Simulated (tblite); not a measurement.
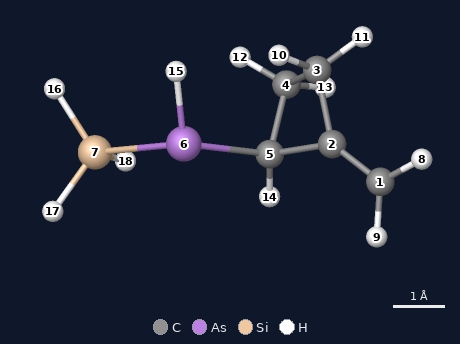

This is the input geometry for a relaxation of C₅H₁₁AsSi. Style: ball-and-stick. Shown at a tilt.

These are results of GFN2-xTB geometry optimisation, gas phase in tblite, not measurements.

```xyz
18

C    -2.5941   -1.3212   -0.4036
C    -1.6110   -0.5443    0.0159
C    -1.5031    0.8537    0.5163
C    -0.3660    0.3618    1.3842
C    -0.1357   -0.6410    0.2547
As    0.9499    0.2765   -1.1220
Si    3.1803    0.1443   -0.4444
H    -3.6194   -0.9643   -0.4566
H    -2.3284   -2.3423   -0.6975
H    -1.1725    1.5326   -0.2879
H    -2.3782    1.2105    1.0883
H     0.4846    1.0288    1.4813
H    -0.7030   -0.1279    2.3524
H     0.2625   -1.6111    0.5531
H     0.6333    1.8141   -1.2183
H     3.7117    1.5198   -0.3035
H     3.9753   -0.6352   -1.3732
H     3.2050   -0.5483    0.8548
```

**Where does the relaxation end?**

H16 moves most after the best rigid fit: 1.25 Å. Largest moves by element: H 1.25 Å, As 0.86 Å, C 0.50 Å, Si 0.30 Å. Among the contacts that change: C3–As6 3.006 → 3.775 Å, As6–H15 1.573 → 1.509 Å, C4–H13 1.136 → 1.089 Å, C3–C4 1.513 → 1.539 Å. Bond angles that change, for instance: C5–As6–H15 112.7° → 94.4°, C4–C5–As6 107.0° → 119.0°, Si7–As6–H15 105.4° → 93.4°. Among other motions, torsion angles change about As6–Si7 by about 60°, C2–C5 by about 40°, C4–C5 by about 35°. Over 190 geometry steps the energy falls by 108.8 kJ/mol. Cost: 2.6 s on 1 thread of Arm Neoverse N1, with other jobs on the host.

History of the run:

| step | E − E(0), kJ/mol |
| --- | --- |
| 0 | 0.00 |
| 1 | -23.67 |
| 2 | -47.90 |
| 3 | -59.69 |
| 4 | -67.18 |
| 5 | -73.25 |
| 6 | -78.76 |
| 7 | -81.60 |
| 8 | -84.83 |
| 9 | -86.36 |
| 10 | -87.66 |
| 19 | -94.87 |
| 29 | -102.06 |
| 38 | -105.40 |
| 48 | -106.38 |
| 57 | -106.57 |
| 67 | -106.84 |
| 76 | -107.10 |
| 86 | -107.20 |
| 95 | -107.28 |
| 105 | -107.44 |
| 114 | -107.56 |
| 124 | -107.61 |
| 133 | -107.65 |
| 143 | -107.78 |
| 152 | -107.85 |
| 162 | -108.05 |
| 171 | -108.60 |
| 181 | -108.69 |
| 190 | -108.78 |

The structure at the end:

```xyz
18

C    -2.4373   -1.1639   -0.6340
C    -1.5840   -0.4346    0.0565
C    -1.7012    0.8168    0.8818
C    -0.1843    0.7586    1.1324
C    -0.1040   -0.5330    0.2930
As    1.0130   -0.5458   -1.3607
Si    3.0305   -0.0739   -0.3027
H    -3.4857   -0.9207   -0.6868
H    -2.1091   -2.0396   -1.1738
H    -2.0451    1.6912    0.3283
H    -2.3164    0.7050    1.7749
H     0.3611    1.6056    0.7133
H     0.0976    0.6415    2.1781
H     0.1752   -1.4210    0.8731
H     0.7458    0.9018   -1.6937
H     3.0091    1.0663    0.6249
H     4.0796    0.1990   -1.2913
H     3.4464   -1.2467    0.4806
```

The end point in the same view:

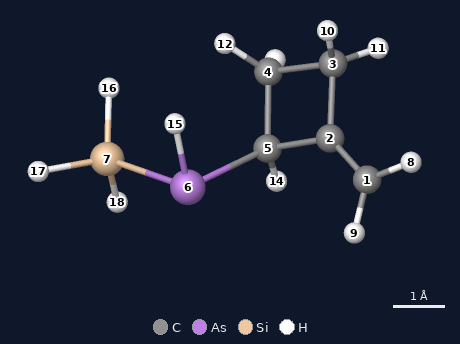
